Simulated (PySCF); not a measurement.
Geometry relaxation of C4H4B (charge −1)

System: C4H4B, charge −1.
Method: PBE0-D3(BJ)/ma-def2-SVP geometry optimisation, gas phase (PySCF 2.14.0).

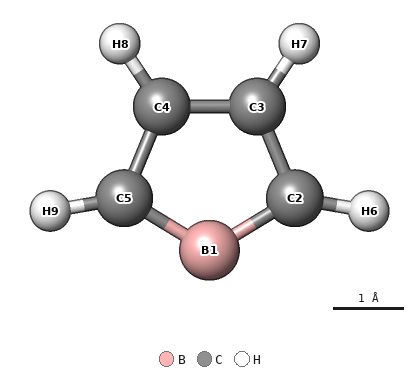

*The input geometry (ball-and-stick view, seen at a tilt; atoms are numbered from 1 in the order of the input).*

Input file:
```
{"job": {"xc": "PBE0", "basis": "ma-def2-SVP", "d3": "d3bj", "grid": 1, "kind": "geom"}, "charge": -1, "multiplicity": 1}
B     -0.069918     1.129659     0.093235
C     -1.247415     0.320190    -0.145738
C     -0.619327    -0.961961    -0.190657
C      0.750855    -0.889077     0.000512
C      1.205677     0.450706     0.197000
H     -2.321509     0.446113    -0.276471
H     -1.164232    -1.893712    -0.359745
H      1.414952    -1.756661     0.002551
H      2.255476     0.689868     0.362713
```

The first line tells a small driver script what to run in PySCF; the rest is the geometry in Å.

Machine: 1 CPU thread, shared host.

Launched with:
```bash
OMP_NUM_THREADS=1 python <driver script> task.json out
```

Output:
```
step   0  E = -179.22952138  max force = 0.038794
step   1  E = -179.23546114  max force = 0.016122
step   2  E = -179.23689537  max force = 0.009782
step   3  E = -179.23832295  max force = 0.004992
step   4  E = -179.23932291  max force = 0.007058
step   5  E = -179.23960553  max force = 0.003558
step   6  E = -179.23969573  max force = 0.001261
step   7  E = -179.23970364  max force = 0.002390
step   8  E = -179.23973350  max force = 0.000795
step   9  E = -179.23974273  max force = 0.000448
optimisation converged
```

Trajectory as extended XYZ (Å, eV, eV/Å), 10 frames, from step=0 to step=9:
```
9
Properties=species:S:1:pos:R:3:forces:R:3 step=0 energy=-4877.08369
B    -0.0699    1.1297    0.0932    0.0559  -0.8451  -0.0878
C    -1.2474    0.3202   -0.1457   -1.9949   0.5195  -0.2067
C    -0.6193   -0.9620   -0.1907   -0.4113  -0.2197  -0.0806
C     0.7509   -0.8891    0.0005    0.4376  -0.1720   0.0436
C     1.2057    0.4507    0.1970    1.9173   0.7234   0.3370
H    -2.3215    0.4461   -0.2765   -0.0362   0.0805   0.0020
H    -1.1642   -1.8937   -0.3598   -0.1564  -0.0937  -0.0303
H     1.4149   -1.7567    0.0026    0.1654  -0.0758   0.0109
H     2.2555    0.6899    0.3627    0.0226   0.0829   0.0119
9
Properties=species:S:1:pos:R:3:forces:R:3 step=1 energy=-4877.24532
B    -0.0168    0.9943   -0.2279   -0.0435   0.8291   0.0176
C    -1.3215    0.3406   -0.1500    0.5510  -0.3701  -0.2723
C    -0.6475   -0.9464   -0.0742   -0.6128  -0.0741   0.3514
C     0.7427   -0.8739    0.1196    0.4985  -0.0145   0.5094
C     1.2769    0.4760    0.2123   -0.4225  -0.4163  -0.4102
H    -2.3634    0.4748   -0.4094   -0.1857   0.0500   0.0706
H    -1.1877   -1.8944   -0.1995    0.1015  -0.0318  -0.1814
H     1.3902   -1.7601    0.1609   -0.0430  -0.0400  -0.2036
H     2.3304    0.7198    0.2454    0.1566   0.0678   0.1186
9
Properties=species:S:1:pos:R:3:forces:R:3 step=2 energy=-4877.28435
B    -0.0261    1.0746   -0.1965    0.0585  -0.2448  -0.3205
C    -1.2857    0.3378   -0.1859   -0.3828  -0.4927   0.0585
C    -0.6546   -0.9671   -0.0491   -0.0010   0.5030   0.0407
C     0.7454   -0.8933    0.1460   -0.0603   0.5010   0.0338
C     1.2519    0.4715    0.1676    0.4001  -0.4524   0.1656
H    -2.3424    0.4758   -0.4003   -0.0567   0.0575   0.0881
H    -1.1900   -1.9130   -0.2069    0.0077   0.0327  -0.0827
H     1.3979   -1.7768    0.1543    0.0119   0.0338  -0.0830
H     2.3069    0.7208    0.2479    0.0226   0.0619   0.0994
9
Properties=species:S:1:pos:R:3:forces:R:3 step=3 energy=-4877.32319
B    -0.0194    1.0448   -0.2363    0.0330   0.0340  -0.2567
C    -1.2998    0.3317   -0.1844   -0.0437  -0.2307   0.0517
C    -0.6562   -0.9566   -0.0410   -0.1719   0.2058   0.0818
C     0.7441   -0.8825    0.1540    0.1215   0.2227   0.1220
C     1.2652    0.4675    0.1726    0.0533  -0.2238   0.0635
H    -2.3608    0.4754   -0.3830    0.0434   0.0292   0.0718
H    -1.1814   -1.9047   -0.2162    0.0360  -0.0300  -0.0923
H     1.3922   -1.7685    0.1426   -0.0061  -0.0315  -0.0986
H     2.3193    0.7232    0.2690   -0.0654   0.0242   0.0567
9
Properties=species:S:1:pos:R:3:forces:R:3 step=4 energy=-4877.35041
B    -0.0068    1.0099   -0.3245   -0.0106   0.3629  -0.0778
C    -1.3026    0.3249   -0.1781    0.0656  -0.1388  -0.0021
C    -0.6621   -0.9491   -0.0148   -0.3009   0.0117   0.0629
C     0.7432   -0.8730    0.1801    0.2722   0.0373   0.1410
C     1.2656    0.4638    0.1780   -0.0488  -0.1426  -0.0188
H    -2.3670    0.4813   -0.3426    0.0300   0.0043  -0.0005
H    -1.1647   -1.8997   -0.2412    0.0491  -0.0665  -0.0422
H     1.3857   -1.7618    0.1130   -0.0266  -0.0704  -0.0527
H     2.3119    0.7342    0.3074   -0.0299   0.0020  -0.0099
9
Properties=species:S:1:pos:R:3:forces:R:3 step=5 energy=-4877.35810
B    -0.0059    1.0155   -0.3438   -0.0071   0.1830  -0.0364
C    -1.3009    0.3207   -0.1800    0.0669  -0.0412   0.0535
C    -0.6663   -0.9480    0.0010   -0.1605  -0.0263  -0.0220
C     0.7447   -0.8709    0.1962    0.1542   0.0059   0.0160
C     1.2634    0.4616    0.1742   -0.0636  -0.0498   0.0348
H    -2.3666    0.4802   -0.3329    0.0199   0.0054  -0.0265
H    -1.1522   -1.9021   -0.2512    0.0238  -0.0419   0.0087
H     1.3801   -1.7636    0.0995   -0.0214  -0.0427   0.0036
H     2.3070    0.7371    0.3141   -0.0120   0.0077  -0.0316
9
Properties=species:S:1:pos:R:3:forces:R:3 step=6 energy=-4877.36055
B    -0.0077    1.0272   -0.3416    0.0047   0.0543  -0.0486
C    -1.2975    0.3191   -0.1778   -0.0032  -0.0606   0.0647
C    -0.6683   -0.9513    0.0034   -0.0252   0.0464  -0.0455
C     0.7457   -0.8703    0.1974    0.0648  -0.0073  -0.0211
C     1.2601    0.4629    0.1744   -0.0454  -0.0571   0.0608
H    -2.3624    0.4786   -0.3346   -0.0067   0.0130  -0.0195
H    -1.1478   -1.9091   -0.2508    0.0076   0.0040   0.0181
H     1.3775   -1.7662    0.0972   -0.0030   0.0001   0.0125
H     2.3037    0.7397    0.3096    0.0064   0.0073  -0.0214
9
Properties=species:S:1:pos:R:3:forces:R:3 step=7 energy=-4877.36077
B    -0.0111    1.0326   -0.3446   -0.0038   0.0109  -0.0303
C    -1.2988    0.3191   -0.1727    0.0362  -0.0457   0.0531
C    -0.6652   -0.9485    0.0019   -0.0263  -0.0726  -0.0131
C     0.7509   -0.8741    0.1983   -0.0722   0.1229  -0.0621
C     1.2538    0.4619    0.1767    0.0819  -0.0643   0.0504
H    -2.3635    0.4770   -0.3340   -0.0029  -0.0083  -0.0148
H    -1.1418   -1.9082   -0.2509   -0.0216   0.0101   0.0033
H     1.3812   -1.7714    0.0977   -0.0096   0.0258   0.0179
H     2.2976    0.7420    0.3049    0.0183   0.0213  -0.0046
9
Properties=species:S:1:pos:R:3:forces:R:3 step=8 energy=-4877.36158
B    -0.0100    1.0325   -0.3454    0.0030   0.0112  -0.0219
C    -1.2972    0.3171   -0.1717   -0.0178  -0.0315   0.0303
C    -0.6673   -0.9514    0.0019    0.0181   0.0067  -0.0114
C     0.7487   -0.8708    0.1970   -0.0204   0.0196  -0.0378
C     1.2555    0.4630    0.1775    0.0190  -0.0297   0.0409
H    -2.3619    0.4758   -0.3337   -0.0033   0.0013  -0.0109
H    -1.1439   -1.9111   -0.2504   -0.0099   0.0089   0.0082
H     1.3795   -1.7673    0.0965    0.0068   0.0090   0.0120
H     2.2997    0.7427    0.3056    0.0045   0.0046  -0.0095
9
Properties=species:S:1:pos:R:3:forces:R:3 step=9 energy=-4877.36183
B    -0.0111    1.0340   -0.3451    0.0011   0.0083  -0.0094
C    -1.2975    0.3156   -0.1686   -0.0155  -0.0199   0.0114
C    -0.6668   -0.9525    0.0009    0.0231   0.0128  -0.0078
C     0.7495   -0.8699    0.1934   -0.0165   0.0009  -0.0026
C     1.2545    0.4640    0.1801    0.0075  -0.0160   0.0101
H    -2.3619    0.4729   -0.3350   -0.0031   0.0007  -0.0013
H    -1.1447   -1.9123   -0.2478   -0.0055   0.0057   0.0001
H     1.3820   -1.7653    0.0958    0.0060   0.0073   0.0039
H     2.2992    0.7440    0.3036    0.0030   0.0003  -0.0042
```

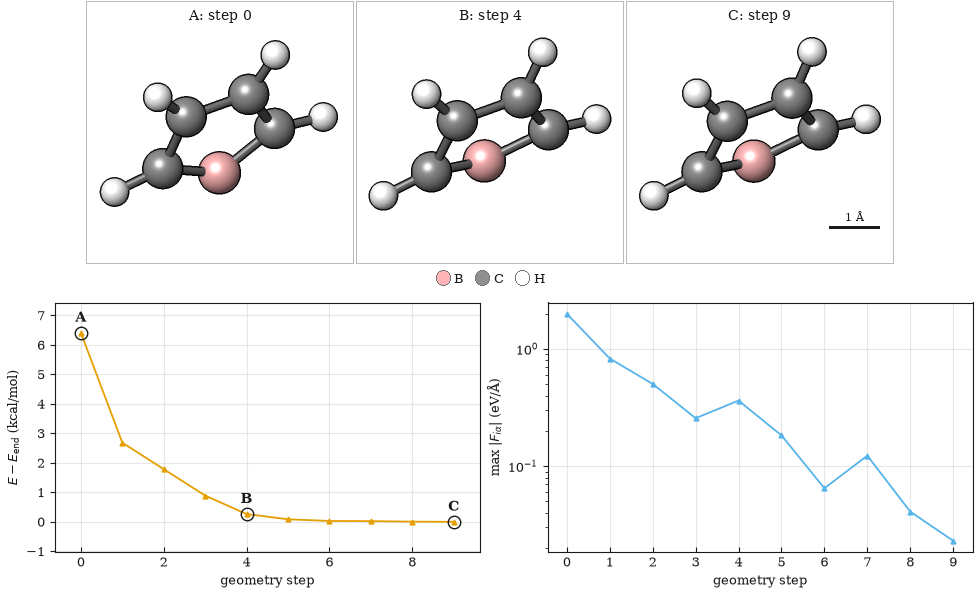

*Frames of the relaxation (ball-and-stick view, seen at a tilt) above the curves, on which the letters mark them (steps are counted from 0).*

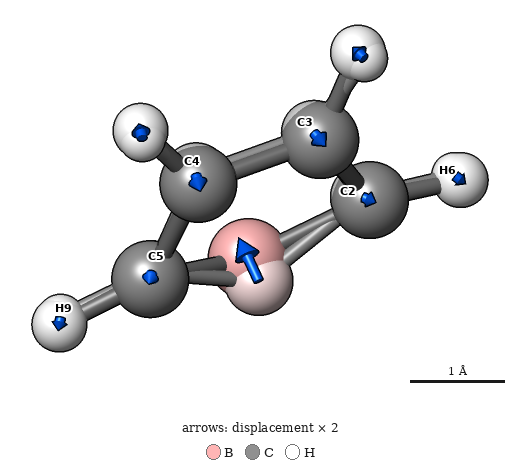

*Start (faint) and end (solid) with the displacements as blue arrows, magnified 2 times (ball-and-stick view, seen at a tilt). The two geometries are laid on each other by the best rigid fit.*

The atom that moves furthest after the best rigid fit is B1 (0.27 Å). By element the largest moves are B 0.27 Å, C 0.11 Å, H 0.11 Å. Distances before and after: C3–C4 1.385 → 1.432 Å, B1–C2 1.449 → 1.484 Å, C3–H7 1.093 → 1.101 Å. Among the angles that change: B1–C5–C4 98.6° → 93.5°, B1–C2–C3 98.6° → 93.5°, C4–C3–H7 124.0° → 120.7°. The energy falls by 6.41 kcal/mol in 9 geometry steps. Largest force component: 2 eV/Å at the start, 0.023 eV/Å at the end. (Atoms are counted from 1 in the order of the input.)

Results in brief:

- outcome: converged
- total energy: −179.239743 hartree
- point group: Cs
- wall time: 47 s
- peak memory: 0.52 GiB

Hardware: one thread of Arm Neoverse N1. The machine was shared with other jobs.
